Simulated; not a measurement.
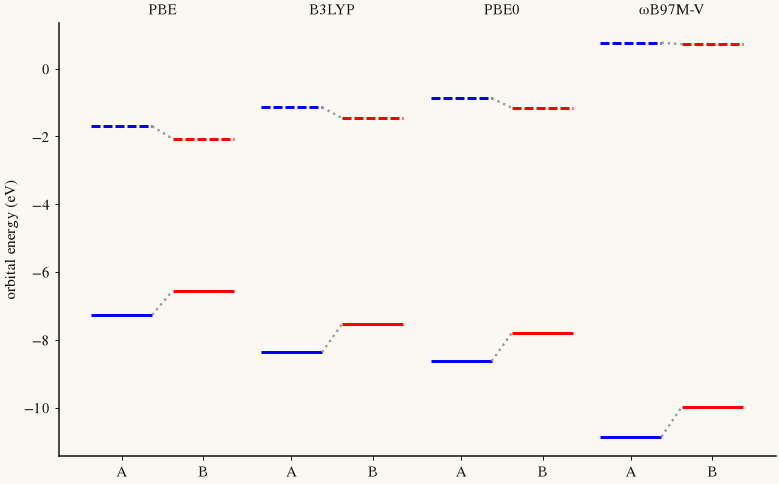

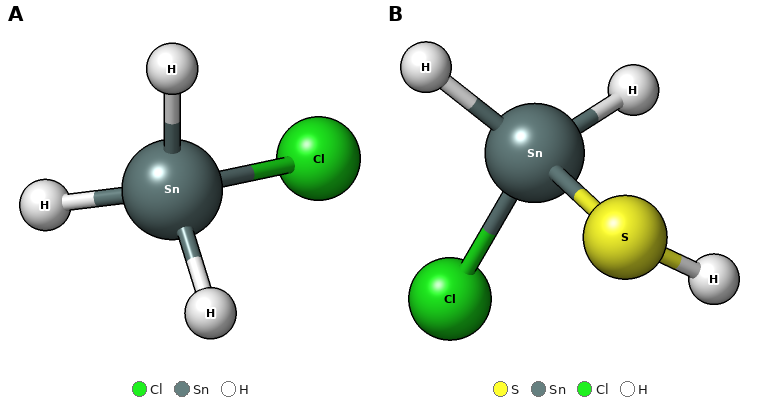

One change: A, SnH₃Cl (SMILES [Cl][SnH3]), becomes B, SnH₃SCl (SMILES [SH][SnH2][Cl]). H on Sn is replaced by SH. HOMO (solid) and LUMO (dashed) computed in def2-TZVPP at PBE0-D4/def2-TZVP geometries, both minima by their frequencies, gas phase. Empty levels above zero depend strongly on the basis.

### What does the change do to HOMO and LUMO?

PBE: the HOMO rises by 0.72 eV, the LUMO falls by 0.37 eV, and the separation goes from 5.57 to 4.48 eV. B3LYP: the HOMO rises by 0.84 eV, the LUMO falls by 0.32 eV, and the separation goes from 7.23 to 6.07 eV. PBE0: the HOMO rises by 0.84 eV, the LUMO falls by 0.29 eV, and the separation goes from 7.76 to 6.63 eV. ωB97M-V: the HOMO rises by 0.89 eV, the LUMO falls by 0.04 eV, and the separation goes from 11.63 to 10.70 eV.

### Do the functionals agree on the effect?

They agree on the direction for both levels; the HOMO shift lies between 0.72 and 0.89 eV and the LUMO shift between −0.37 and −0.04 eV, while the separations themselves differ by up to 6.2 eV between functionals.

Note: core potentials past krypton; spin-orbit coupling is left out, and with Sn it can shift these values.
